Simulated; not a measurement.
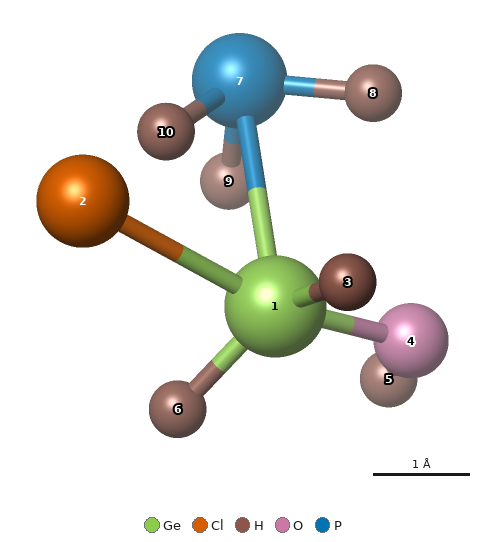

Figure 1. The input geometry (ball-and-stick view, seen at a tilt; atoms are numbered from 1 in the order of the input). Sticks mark near contacts. Bond lengths as drawn: Cl–Ge 2.58 Å, Ge–H 1.52 to 1.53 Å, Ge–O 1.80 Å, Ge–P 2.77 Å, H–O 0.96 Å and H–P 1.42 to 1.57 Å.

# Molecular dynamics of GePH$_{6}$ClO (part 1 of 4)

- system: GePH$_{6}$ClO
- method: RKS PBE0-D4/def2-SVP

It belongs to a series of runs on one base structure; here: dynamics from the highest image of the converged band. Figures and captions count atoms from 1; the log counts them from 0 in places.

The input:
```yaml
crystal:
  periodic: [false, false, false]
  atoms:
    - { symbol: Ge, position_ang: [0.114085, 0.15152, 0.170481] }
    - { symbol: Cl, position_ang: [0.467248, -0.50754, 2.644701] }
    - { symbol: H, position_ang: [1.276547, -0.787049, -0.111202] }
    - { symbol: O, position_ang: [0.078357, 0.993718, -1.415698] }
    - { symbol: H, position_ang: [-0.719735, 1.513854, -1.562406] }
    - { symbol: H, position_ang: [-1.362024, -0.115666, 0.467869] }
    - { symbol: P, position_ang: [0.993451, 2.503645, 1.328232] }
    - { symbol: H, position_ang: [1.71647, 2.326873, 0.118877] }
    - { symbol: H, position_ang: [-0.268985, 2.81086, 0.750501] }
    - { symbol: H, position_ang: [0.806286, 1.089187, 1.981145] }
basis:
  gaussian: { orbitals: def2-SVP }
hamiltonian:
  xc: pbe0
  dispersion: d4
md:
  timestep: 0.5
  n_steps: 200
  ensemble: nve
  temperature: 100.0
  initial_velocities: maxwell_boltzmann
  seed: 8434
```

Launched with:
```bash
dft run input.yaml --threads 4 --pin off --max-ram 5120MiB --backend cpu --events-out ev --progress --plain --runs-dir out
```

Log:
```
Engine: dft, aarch64-unknown-linux-gnu
Functional definition: PBE0
  parameter a = 0.25
  parameter kappa = 0.804
  parameter beta = 0.06672455060314922
  exchange = (1 - a)*pbe_x(kappa = kappa, mu = beta*pi^2/3) + a*exact_x
  correlation = pbe_c(beta = beta)
1154 factors; integrals over basis functions are off by at most 3.2e-4 eV
mean field evaluation 1: about -80436.1843 eV, gradient 5.1e1 eV
mean field evaluation 2: about -80412.6771 eV, gradient 1.1e2 eV
mean field evaluation 4: about -80440.7614 eV, gradient 5.7e0 eV
mean field evaluation 8: about -80440.8503 eV, gradient 6.9e-2 eV
mean field evaluation 16: about -80440.8503 eV, gradient 3.0e-5 eV
mean field -80440.85029878 eV, -2956.1467237135 hartree, gradient 3.0e-5 eV, S^2 0.000000; 0 other end points of the search recorded, 0 dependent functions left out
the calculation of the forces begins
reference -80440.85032243 eV, -2956.1467245827 hartree; 39, 39 occupied and 73, 73 virtual orbitals, 1154 factors
md step     0: t =     0.00 fs  T =   100.0 K  F+E_penalty+E_count = -80441.06813784 eV  E_kin = 0.103408 eV  conserved = -80440.96472984 eV  (28 SCF iters)
these checks for a lower state are left out or cut short: starts, cluster_reference, orbital_swaps, neighbouring_geometries, increment
1154 factors; integrals over basis functions are off by at most 3.2e-4 eV
mean field -80440.84915206 eV, -2956.1466815723 hartree, gradient 1.4e-5 eV, S^2 0.000000; 0 other end points of the search recorded, 0 dependent functions left out
the calculation of the forces begins
reference -80440.84917573 eV, -2956.1466824422 hartree; 39, 39 occupied and 73, 73 virtual orbitals, 1154 factors
md step     1: t =     0.50 fs  T =    98.9 K  F+E_penalty+E_count = -80441.06702650 eV  E_kin = 0.102309 eV  conserved = -80440.96471744 eV  (26 SCF iters)
[... from here on the SCF iterations and repeated set-up lines of each step are left out, up to the last step ...]
md step     2: t =     1.00 fs  T =    95.9 K  F+E_penalty+E_count = -80441.06386004 eV  E_kin = 0.099174 eV  conserved = -80440.96468592 eV  (26 SCF iters)
md step     3: t =     1.50 fs  T =    91.4 K  F+E_penalty+E_count = -80441.05913260 eV  E_kin = 0.094491 eV  conserved = -80440.96464181 eV  (26 SCF iters)
md step     4: t =     2.00 fs  T =    86.0 K  F+E_penalty+E_count = -80441.05353734 eV  E_kin = 0.088943 eV  conserved = -80440.96459408 eV  (26 SCF iters)
md step     5: t =     2.50 fs  T =    80.5 K  F+E_penalty+E_count = -80441.04782580 eV  E_kin = 0.083274 eV  conserved = -80440.96455150 eV  (26 SCF iters)
md step     6: t =     3.00 fs  T =    75.6 K  F+E_penalty+E_count = -80441.04266674 eV  E_kin = 0.078145 eV  conserved = -80440.96452166 eV  (26 SCF iters)
md step     7: t =     3.50 fs  T =    71.6 K  F+E_penalty+E_count = -80441.03853062 eV  E_kin = 0.074022 eV  conserved = -80440.96450850 eV  (26 SCF iters)
md step     8: t =     4.00 fs  T =    68.8 K  F+E_penalty+E_count = -80441.03562440 eV  E_kin = 0.071112 eV  conserved = -80440.96451271 eV  (26 SCF iters)
md step     9: t =     4.50 fs  T =    67.1 K  F+E_penalty+E_count = -80441.03388117 eV  E_kin = 0.069350 eV  conserved = -80440.96453164 eV  (26 SCF iters)
md step    10: t =     5.00 fs  T =    66.2 K  F+E_penalty+E_count = -80441.03300143 eV  E_kin = 0.068441 eV  conserved = -80440.96456054 eV  (26 SCF iters)
md step    11: t =     5.50 fs  T =    65.7 K  F+E_penalty+E_count = -80441.03253028 eV  E_kin = 0.067937 eV  conserved = -80440.96459298 eV  (26 SCF iters)
md step    12: t =     6.00 fs  T =    65.1 K  F+E_penalty+E_count = -80441.03195586 eV  E_kin = 0.067333 eV  conserved = -80440.96462269 eV  (25 SCF iters)
md step    13: t =     6.50 fs  T =    64.0 K  F+E_penalty+E_count = -80441.03081018 eV  E_kin = 0.066166 eV  conserved = -80440.96464377 eV  (25 SCF iters)
md step    14: t =     7.00 fs  T =    62.0 K  F+E_penalty+E_count = -80441.02876341 eV  E_kin = 0.064112 eV  conserved = -80440.96465175 eV  (25 SCF iters)
md step    15: t =     7.50 fs  T =    59.0 K  F+E_penalty+E_count = -80441.02569834 eV  E_kin = 0.061055 eV  conserved = -80440.96464320 eV  (26 SCF iters)
md step    16: t =     8.00 fs  T =    55.3 K  F+E_penalty+E_count = -80441.02175741 eV  E_kin = 0.057139 eV  conserved = -80440.96461804 eV  (26 SCF iters)
md step    17: t =     8.50 fs  T =    51.0 K  F+E_penalty+E_count = -80441.01734361 eV  E_kin = 0.052764 eV  conserved = -80440.96457968 eV  (26 SCF iters)
md step    18: t =     9.00 fs  T =    46.9 K  F+E_penalty+E_count = -80441.01306689 eV  E_kin = 0.048532 eV  conserved = -80440.96453484 eV  (26 SCF iters)
md step    19: t =     9.50 fs  T =    43.7 K  F+E_penalty+E_count = -80441.00963660 eV  E_kin = 0.045144 eV  conserved = -80440.96449271 eV  (25 SCF iters)
md step    20: t =    10.00 fs  T =    41.8 K  F+E_penalty+E_count = -80441.00771752 eV  E_kin = 0.043255 eV  conserved = -80440.96446258 eV  (25 SCF iters)
md step    21: t =    10.50 fs  T =    41.9 K  F+E_penalty+E_count = -80441.00778439 eV  E_kin = 0.043333 eV  conserved = -80440.96445130 eV  (29 SCF iters)
md step    22: t =    11.00 fs  T =    44.1 K  F+E_penalty+E_count = -80441.01001499 eV  E_kin = 0.045554 eV  conserved = -80440.96446088 eV  (25 SCF iters)
md step    23: t =    11.50 fs  T =    48.1 K  F+E_penalty+E_count = -80441.01425543 eV  E_kin = 0.049767 eV  conserved = -80440.96448878 eV  (25 SCF iters)
md step    24: t =    12.00 fs  T =    53.7 K  F+E_penalty+E_count = -80441.02006525 eV  E_kin = 0.055538 eV  conserved = -80440.96452739 eV  (25 SCF iters)
md step    25: t =    12.50 fs  T =    60.2 K  F+E_penalty+E_count = -80441.02683358 eV  E_kin = 0.062267 eV  conserved = -80440.96456708 eV  (25 SCF iters)
md step    26: t =    13.00 fs  T =    67.0 K  F+E_penalty+E_count = -80441.03392997 eV  E_kin = 0.069331 eV  conserved = -80440.96459862 eV  (25 SCF iters)
md step    27: t =    13.50 fs  T =    73.7 K  F+E_penalty+E_count = -80441.04085023 eV  E_kin = 0.076235 eV  conserved = -80440.96461531 eV  (25 SCF iters)
md step    28: t =    14.00 fs  T =    80.0 K  F+E_penalty+E_count = -80441.04732306 eV  E_kin = 0.082709 eV  conserved = -80440.96461450 eV  (25 SCF iters)
md step    29: t =    14.50 fs  T =    85.8 K  F+E_penalty+E_count = -80441.05335686 eV  E_kin = 0.088760 eV  conserved = -80440.96459649 eV  (26 SCF iters)
md step    30: t =    15.00 fs  T =    91.5 K  F+E_penalty+E_count = -80441.05923121 eV  E_kin = 0.094666 eV  conserved = -80440.96456489 eV  (26 SCF iters)
md step    31: t =    15.50 fs  T =    97.6 K  F+E_penalty+E_count = -80441.06544366 eV  E_kin = 0.100920 eV  conserved = -80440.96452406 eV  (26 SCF iters)
md step    32: t =    16.00 fs  T =   104.6 K  F+E_penalty+E_count = -80441.07263776 eV  E_kin = 0.108158 eV  conserved = -80440.96447933 eV  (26 SCF iters)
md step    33: t =    16.50 fs  T =   113.2 K  F+E_penalty+E_count = -80441.08152419 eV  E_kin = 0.117089 eV  conserved = -80440.96443530 eV  (31 SCF iters)
md step    34: t =    17.00 fs  T =   124.2 K  F+E_penalty+E_count = -80441.09280673 eV  E_kin = 0.128410 eV  conserved = -80440.96439650 eV  (31 SCF iters)
md step    35: t =    17.50 fs  T =   138.0 K  F+E_penalty+E_count = -80441.10710936 eV  E_kin = 0.142742 eV  conserved = -80440.96436757 eV  (31 SCF iters)
md step    36: t =    18.00 fs  T =   155.3 K  F+E_penalty+E_count = -80441.12490287 eV  E_kin = 0.160549 eV  conserved = -80440.96435431 eV  (30 SCF iters)
md step    37: t =    18.50 fs  T =   176.1 K  F+E_penalty+E_count = -80441.14642696 eV  E_kin = 0.182065 eV  conserved = -80440.96436182 eV  (30 SCF iters)
md step    38: t =    19.00 fs  T =   200.4 K  F+E_penalty+E_count = -80441.17161636 eV  E_kin = 0.207221 eV  conserved = -80440.96439565 eV  (30 SCF iters)
md step    39: t =    19.50 fs  T =   227.8 K  F+E_penalty+E_count = -80441.20002918 eV  E_kin = 0.235567 eV  conserved = -80440.96446173 eV  (30 SCF iters)
md step    40: t =    20.00 fs  T =   257.4 K  F+E_penalty+E_count = -80441.23077646 eV  E_kin = 0.266210 eV  conserved = -80440.96456639 eV  (27 SCF iters)
md step    41: t =    20.50 fs  T =   287.9 K  F+E_penalty+E_count = -80441.26244931 eV  E_kin = 0.297732 eV  conserved = -80440.96471732 eV  (27 SCF iters)
md step    42: t =    21.00 fs  T =   317.3 K  F+E_penalty+E_count = -80441.29304429 eV  E_kin = 0.328124 eV  conserved = -80440.96491992 eV  (27 SCF iters)
md step    43: t =    21.50 fs  T =   343.1 K  F+E_penalty+E_count = -80441.31993115 eV  E_kin = 0.354762 eV  conserved = -80440.96516894 eV  (28 SCF iters, 3 dispersion substeps)
md step    44: t =    22.00 fs  T =   362.2 K  F+E_penalty+E_count = -80441.33998307 eV  E_kin = 0.374548 eV  conserved = -80440.96543504 eV  (27 SCF iters, 3 dispersion substeps)
md step    45: t =    22.50 fs  T =   371.8 K  F+E_penalty+E_count = -80441.35007579 eV  E_kin = 0.384429 eV  conserved = -80440.96564701 eV  (27 SCF iters, 3 dispersion substeps)
md step    46: t =    23.00 fs  T =   369.9 K  F+E_penalty+E_count = -80441.34818012 eV  E_kin = 0.382491 eV  conserved = -80440.96568898 eV  (27 SCF iters, 3 dispersion substeps)
md step    47: t =    23.50 fs  T =   357.4 K  F+E_penalty+E_count = -80441.33502924 eV  E_kin = 0.369589 eV  conserved = -80440.96544020 eV  (27 SCF iters, 3 dispersion substeps)
md step    48: t =    24.00 fs  T =   339.3 K  F+E_penalty+E_count = -80441.31572984 eV  E_kin = 0.350860 eV  conserved = -80440.96487021 eV  (27 SCF iters, 3 dispersion substeps)
md step    49: t =    24.50 fs  T =   324.7 K  F+E_penalty+E_count = -80441.29993382 eV  E_kin = 0.335791 eV  conserved = -80440.96414263 eV  (27 SCF iters, 3 dispersion substeps)
md step    50: t =    25.00 fs  T =   324.5 K  F+E_penalty+E_count = -80441.29918199 eV  E_kin = 0.335577 eV  conserved = -80440.96360482 eV  (27 SCF iters, 3 dispersion substeps)
md step    51: t =    25.50 fs  T =   346.3 K  F+E_penalty+E_count = -80441.32173843 eV  E_kin = 0.358153 eV  conserved = -80440.96358524 eV  (27 SCF iters, 3 dispersion substeps)
md step    52: t =    26.00 fs  T =   390.4 K  F+E_penalty+E_count = -80441.36786879 eV  E_kin = 0.403734 eV  conserved = -80440.96413429 eV  (26 SCF iters, 3 dispersion substeps)
md step    53: t =    26.50 fs  T =   448.9 K  F+E_penalty+E_count = -80441.42916698 eV  E_kin = 0.464193 eV  conserved = -80440.96497406 eV  (27 SCF iters, 3 dispersion substeps)
md step    54: t =    27.00 fs  T =   509.5 K  F+E_penalty+E_count = -80441.49261306 eV  E_kin = 0.526899 eV  conserved = -80440.96571408 eV  (27 SCF iters, 3 dispersion substeps)
md step    55: t =    27.50 fs  T =   561.1 K  F+E_penalty+E_count = -80441.54635229 eV  E_kin = 0.580247 eV  conserved = -80440.96610506 eV  (27 SCF iters, 3 dispersion substeps)
md step    56: t =    28.00 fs  T =   597.1 K  F+E_penalty+E_count = -80441.58356593 eV  E_kin = 0.617446 eV  conserved = -80440.96611981 eV  (27 SCF iters, 3 dispersion substeps)
md step    57: t =    28.50 fs  T =   616.3 K  F+E_penalty+E_count = -80441.60313415 eV  E_kin = 0.637261 eV  conserved = -80440.96587275 eV  (27 SCF iters, 3 dispersion substeps)
md step    58: t =    29.00 fs  T =   621.4 K  F+E_penalty+E_count = -80441.60810531 eV  E_kin = 0.642596 eV  conserved = -80440.96550887 eV  (27 SCF iters, 3 dispersion substeps)
md step    59: t =    29.50 fs  T =   617.4 K  F+E_penalty+E_count = -80441.60357656 eV  E_kin = 0.638439 eV  conserved = -80440.96513772 eV  (27 SCF iters, 3 dispersion substeps)
md step    60: t =    30.00 fs  T =   609.4 K  F+E_penalty+E_count = -80441.59500464 eV  E_kin = 0.630186 eV  conserved = -80440.96481900 eV  (26 SCF iters, 3 dispersion substeps)
md step    61: t =    30.50 fs  T =   602.1 K  F+E_penalty+E_count = -80441.58722691 eV  E_kin = 0.622653 eV  conserved = -80440.96457367 eV  (25 SCF iters, 3 dispersion substeps)
md step    62: t =    31.00 fs  T =   599.2 K  F+E_penalty+E_count = -80441.58406224 eV  E_kin = 0.619661 eV  conserved = -80440.96440101 eV  (26 SCF iters, 3 dispersion substeps)
md step    63: t =    31.50 fs  T =   603.4 K  F+E_penalty+E_count = -80441.58825199 eV  E_kin = 0.623958 eV  conserved = -80440.96429374 eV  (26 SCF iters, 3 dispersion substeps)
md step    64: t =    32.00 fs  T =   616.3 K  F+E_penalty+E_count = -80441.60153809 eV  E_kin = 0.637295 eV  conserved = -80440.96424296 eV  (28 SCF iters, 3 dispersion substeps)
md step    65: t =    32.50 fs  T =   638.8 K  F+E_penalty+E_count = -80441.62476695 eV  E_kin = 0.660523 eV  conserved = -80440.96424365 eV  (26 SCF iters, 3 dispersion substeps)
md step    66: t =    33.00 fs  T =   670.8 K  F+E_penalty+E_count = -80441.65795127 eV  E_kin = 0.693655 eV  conserved = -80440.96429610 eV  (26 SCF iters, 3 dispersion substeps)
md step    67: t =    33.50 fs  T =   711.6 K  F+E_penalty+E_count = -80441.70026267 eV  E_kin = 0.735855 eV  conserved = -80440.96440718 eV  (25 SCF iters, 3 dispersion substeps)
md step    68: t =    34.00 fs  T =   759.5 K  F+E_penalty+E_count = -80441.74994007 eV  E_kin = 0.785350 eV  conserved = -80440.96459005 eV  (25 SCF iters, 3 dispersion substeps)
md step    69: t =    34.50 fs  T =   811.6 K  F+E_penalty+E_count = -80441.80411984 eV  E_kin = 0.839260 eV  conserved = -80440.96486020 eV  (26 SCF iters, 3 dispersion substeps)
md step    70: t =    35.00 fs  T =   864.0 K  F+E_penalty+E_count = -80441.85864654 eV  E_kin = 0.893420 eV  conserved = -80440.96522701 eV  (26 SCF iters, 3 dispersion substeps)
md step    71: t =    35.50 fs  T =   911.3 K  F+E_penalty+E_count = -80441.90801220 eV  E_kin = 0.942338 eV  conserved = -80440.96567377 eV  (29 SCF iters, 3 dispersion substeps)
md step    72: t =    36.00 fs  T =   947.3 K  F+E_penalty+E_count = -80441.94571593 eV  E_kin = 0.979586 eV  conserved = -80440.96613017 eV  (29 SCF iters, 3 dispersion substeps)
md step    73: t =    36.50 fs  T =   966.1 K  F+E_penalty+E_count = -80441.96543569 eV  E_kin = 0.998985 eV  conserved = -80440.96645055 eV  (29 SCF iters, 3 dispersion substeps)
md step    74: t =    37.00 fs  T =   964.0 K  F+E_penalty+E_count = -80441.96327629 eV  E_kin = 0.996845 eV  conserved = -80440.96643088 eV  (29 SCF iters, 3 dispersion substeps)
md step    75: t =    37.50 fs  T =   942.7 K  F+E_penalty+E_count = -80441.94072906 eV  E_kin = 0.974817 eV  conserved = -80440.96591175 eV  (29 SCF iters, 3 dispersion substeps)
md step    76: t =    38.00 fs  T =   910.8 K  F+E_penalty+E_count = -80441.90676531 eV  E_kin = 0.941811 eV  conserved = -80440.96495452 eV  (29 SCF iters, 3 dispersion substeps)
md step    77: t =    38.50 fs  T =   882.5 K  F+E_penalty+E_count = -80441.87655354 eV  E_kin = 0.912594 eV  conserved = -80440.96395935 eV  (29 SCF iters, 3 dispersion substeps)
md step    78: t =    39.00 fs  T =   872.2 K  F+E_penalty+E_count = -80441.86539152 eV  E_kin = 0.901911 eV  conserved = -80440.96348039 eV  (29 SCF iters, 3 dispersion substeps)
md step    79: t =    39.50 fs  T =   886.5 K  F+E_penalty+E_count = -80441.88051179 eV  E_kin = 0.916679 eV  conserved = -80440.96383319 eV  (25 SCF iters, 3 dispersion substeps)
md step    80: t =    40.00 fs  T =   920.5 K  F+E_penalty+E_count = -80441.91662943 eV  E_kin = 0.951831 eV  conserved = -80440.96479814 eV  (29 SCF iters, 3 dispersion substeps)
md step    81: t =    40.50 fs  T =   960.6 K  F+E_penalty+E_count = -80441.95910422 eV  E_kin = 0.993286 eV  conserved = -80440.96581787 eV  (26 SCF iters, 3 dispersion substeps)
md step    82: t =    41.00 fs  T =   991.8 K  F+E_penalty+E_count = -80441.99204991 eV  E_kin = 1.025619 eV  conserved = -80440.96643081 eV  (26 SCF iters, 3 dispersion substeps)
md step    83: t =    41.50 fs  T =  1004.6 K  F+E_penalty+E_count = -80442.00532043 eV  E_kin = 1.038815 eV  conserved = -80440.96650527 eV  (25 SCF iters, 3 dispersion substeps)
md step    84: t =    42.00 fs  T =   996.7 K  F+E_penalty+E_count = -80441.99683873 eV  E_kin = 1.030669 eV  conserved = -80440.96616967 eV  (26 SCF iters, 3 dispersion substeps)
md step    85: t =    42.50 fs  T =   972.2 K  F+E_penalty+E_count = -80441.97098413 eV  E_kin = 1.005349 eV  conserved = -80440.96563562 eV  (27 SCF iters, 3 dispersion substeps)
md step    86: t =    43.00 fs  T =   938.5 K  F+E_penalty+E_count = -80441.93551903 eV  E_kin = 0.970441 eV  conserved = -80440.96507798 eV  (27 SCF iters, 3 dispersion substeps)
md step    87: t =    43.50 fs  T =   903.5 K  F+E_penalty+E_count = -80441.89889204 eV  E_kin = 0.934293 eV  conserved = -80440.96459892 eV  (27 SCF iters, 3 dispersion substeps)
md step    88: t =    44.00 fs  T =   874.5 K  F+E_penalty+E_count = -80441.86855121 eV  E_kin = 0.904309 eV  conserved = -80440.96424250 eV  (26 SCF iters, 3 dispersion substeps)
md step    89: t =    44.50 fs  T =   856.9 K  F+E_penalty+E_count = -80441.85013919 eV  E_kin = 0.886119 eV  conserved = -80440.96402035 eV  (27 SCF iters, 3 dispersion substeps)
md step    90: t =    45.00 fs  T =   854.2 K  F+E_penalty+E_count = -80441.84721509 eV  E_kin = 0.883283 eV  conserved = -80440.96393238 eV  (27 SCF iters, 3 dispersion substeps)
md step    91: t =    45.50 fs  T =   867.6 K  F+E_penalty+E_count = -80441.86119051 eV  E_kin = 0.897210 eV  conserved = -80440.96398080 eV  (26 SCF iters, 3 dispersion substeps)
md step    92: t =    46.00 fs  T =   896.5 K  F+E_penalty+E_count = -80441.89127896 eV  E_kin = 0.927104 eV  conserved = -80440.96417485 eV  (26 SCF iters, 3 dispersion substeps)
md step    93: t =    46.50 fs  T =   937.9 K  F+E_penalty+E_count = -80441.93438074 eV  E_kin = 0.969852 eV  conserved = -80440.96452859 eV  (26 SCF iters, 3 dispersion substeps)
md step    94: t =    47.00 fs  T =   986.3 K  F+E_penalty+E_count = -80441.98494509 eV  E_kin = 1.019897 eV  conserved = -80440.96504771 eV  (26 SCF iters, 3 dispersion substeps)
md step    95: t =    47.50 fs  T =  1034.1 K  F+E_penalty+E_count = -80442.03501629 eV  E_kin = 1.069314 eV  conserved = -80440.96570273 eV  (26 SCF iters, 3 dispersion substeps)
md step    96: t =    48.00 fs  T =  1072.0 K  F+E_penalty+E_count = -80442.07488004 eV  E_kin = 1.108493 eV  conserved = -80440.96638688 eV  (26 SCF iters, 3 dispersion substeps)
md step    97: t =    48.50 fs  T =  1090.9 K  F+E_penalty+E_count = -80442.09490661 eV  E_kin = 1.128028 eV  conserved = -80440.96687853 eV  (26 SCF iters, 3 dispersion substeps)
md step    98: t =    49.00 fs  T =  1085.2 K  F+E_penalty+E_count = -80442.08904113 eV  E_kin = 1.122177 eV  conserved = -80440.96686396 eV  (26 SCF iters, 3 dispersion substeps)
md step    99: t =    49.50 fs  T =  1057.3 K  F+E_penalty+E_count = -80442.05941639 eV  E_kin = 1.093319 eV  conserved = -80440.96609705 eV  (25 SCF iters, 3 dispersion substeps)
md step   100: t =    50.00 fs  T =  1020.1 K  F+E_penalty+E_count = -80442.01954264 eV  E_kin = 1.054845 eV  conserved = -80440.96469739 eV  (25 SCF iters, 3 dispersion substeps)
md step   101: t =    50.50 fs  T =   994.6 K  F+E_penalty+E_count = -80441.99182940 eV  E_kin = 1.028498 eV  conserved = -80440.96333127 eV  (25 SCF iters, 3 dispersion substeps)
md step   102: t =    51.00 fs  T =  1000.4 K  F+E_penalty+E_count = -80441.99733701 eV  E_kin = 1.034460 eV  conserved = -80440.96287731 eV  (27 SCF iters, 3 dispersion substeps)
```

Time and hardware: the PBE0-D4/def2-SVP dynamics run behind this (10 atoms in its input) took 5.9 min of wall time on 4 threads of Arm Neoverse V1, with a peak memory of 0.29 GiB. The host was shared, so the time is rough. The program was a development build.
